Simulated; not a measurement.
The input:

```
crystal:
  lattice:
    - [2.9195957335, -3.0844040308, 0.0126923951]
    - [2.9195957335, 3.0844040308, 0.0126923951]
    - [-2.8871833058, 0.0, 6.8837353783]
  atoms:
    - { symbol: Ge, position: [0.106514254, 0.3788770808, 0.3530126869] }
    - { symbol: Ge, position: [0.6211229192, 0.893485746, 0.1469873131] }
    - { symbol: Ge, position: [0.893485746, 0.6211229192, 0.6469873131] }
    - { symbol: Ge, position: [0.3788770808, 0.106514254, 0.8530126869] }
    - { symbol: Ge, position: [0.0, 0.5, 0.0] }
    - { symbol: Ge, position: [0.5, 0.0, 0.5] }
basis:
  ecutwfc: 420
kpoints:
  mp_grid: { grid: [10, 10, 6] }
  band_path:
    path:
      - [[0.0, 0.0, 0.0], [0.0, 0.0, 0.5], [-0.47902832, 0.47902832, 0.5]]
      - [[-0.52097168, -0.47902832, 0.5], [-0.5, -0.5, 0.5], [0.0, 0.0, 0.0], [-0.5, 0.5, 0.0]]
      - [[-0.5, 0.0, 0.5], [0.0, 0.0, 0.0], [-0.5, 0.0, 0.0]]
    npoints: 14
hamiltonian:
  xc: pbe
scf:
  occupations: { method: gaussian, width: 0.1 }
  n_extra_bands: 15
output:
  forces: true
  stress: true
  eigenvalues: true
  populations: true
  dos: { projected: true, de: 0.02, nscf_kmesh: { grid: [12, 12, 8] } }
  bader: true
  write_density: true
  write_potential: true
  elf: true
  volumetric_format: npy
```

Launched with:
```bash
dft run input.yaml --threads 1 --pin off --max-ram 2560MiB --backend cpu --events-out ev --progress --plain --runs-dir out
```

Predict the main features of the band structure. The path is Γ–A–I2|I–M2–Γ–Y|L2–Γ–V2.

A metal: 2 bands cross the Fermi level along this path. The last band that the electron count would fill rises to 0.64 eV above the Fermi level at Γ, leaving holes there, and the next band dips to 0.46 eV below it at Y, holding electrons: an overlap of 1.10 eV. Bands cross the Fermi level on Γ–A, M2–Γ, Γ–Y, L2–Γ and Γ–V2, and not on A–I2 and I–M2. At Γ the nearest levels lie 1.28 eV below and 0.64 eV above the Fermi level.

The structure is an invented one, so it need not be a known or stable phase.

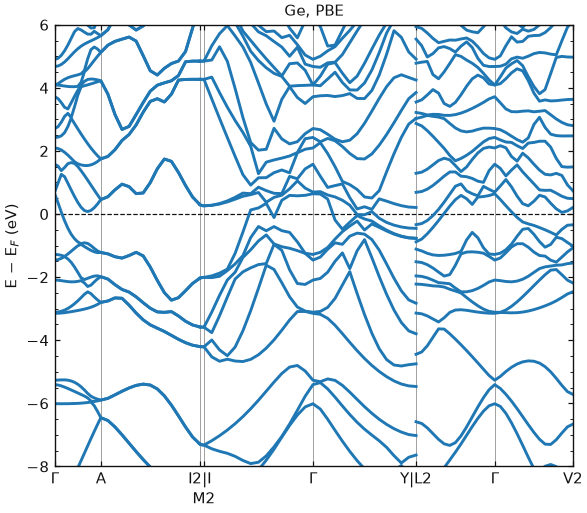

Band structure. Energies are counted from the Fermi level.

Timing: the PBE single point behind this (6 atoms in its input) needed 6.8 min on one thread of Arm Neoverse N1, with a peak memory of 1.5 GiB. The host was shared, and the program was a development build.
